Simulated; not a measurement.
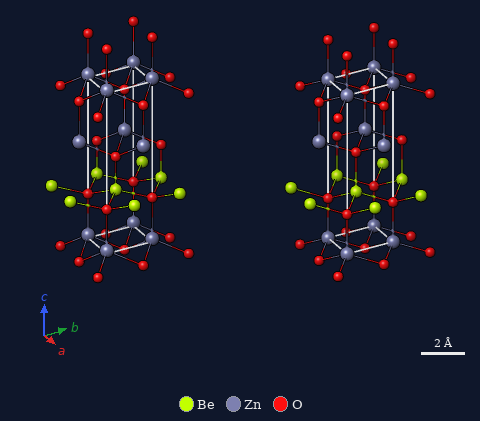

Two geometries of solid BeZn2O3 (a generated structure, set up in P3m1) (coarse preliminary run), drawn at one scale. One is the start of a relaxation, the other its converged end. Style: ball-and-stick. Shown: the cell of the calculation, slightly off an axis.

These are results of DFT PBE, scalar-relativistic, plane waves, PAW, not measurements. Set-up: plane-wave cutoff 420 eV; k-point mesh 6 × 6 × 2; occupations gaussian; smearing width 0.1 eV; no spin polarisation; cell and atoms relaxed; force threshold 0.04 eV/Å; at most 70 steps.

**Which geometry has the lower energy?**

The left one is the relaxed one. After 6 accepted moves (7 points after the start) the energy has fallen by 143 meV per atom. The largest force component goes from 3.1 to 0.0037 eV/Å. The pressure goes from 3.97 to −0.06 GPa. At 1 point the geometry stayed and the basis and grid were re-selected for the new cell (energy shift of 0.6 meV per atom at most each time). An O atom moves most relative to the cell: 0.27 Å along −c. Largest moves by element: O 0.27 Å, Zn 0.15 Å, Be 0.07 Å. The drawn cell changes as follows: a = b 3.109 → 3.070 Å (−1.3 %), c 7.616 → 7.709 Å (+1.2 %); the volume changes by −1.3 %. Near-neighbour distances that change, for instance: Be–O 1.904 → 1.590 Å, O–Zn 1.904 → 1.966 Å, Be–O 1.904 → 1.845 Å. Bond angles that change, for instance: O–Zn–O 109.5° → 102.7°, Zn–O–Zn 109.5° → 103.2°, O–Zn–O 109.5° → 115.6°. The space group stays P3m1 (No. 156).

The PBE cell relaxation behind this (6 atoms in its input) took 62 s (wall time) on one thread of Intel Xeon at 2.5 GHz (Skylake/Cascade Lake), with a peak memory of 0.35 GiB. Command: `dft run input.yaml --threads 1 --pin off --max-ram 2560MiB --backend cpu --events-out ev --progress --plain --runs-dir out`. The host was shared, so the time is rough. The program was a development build.
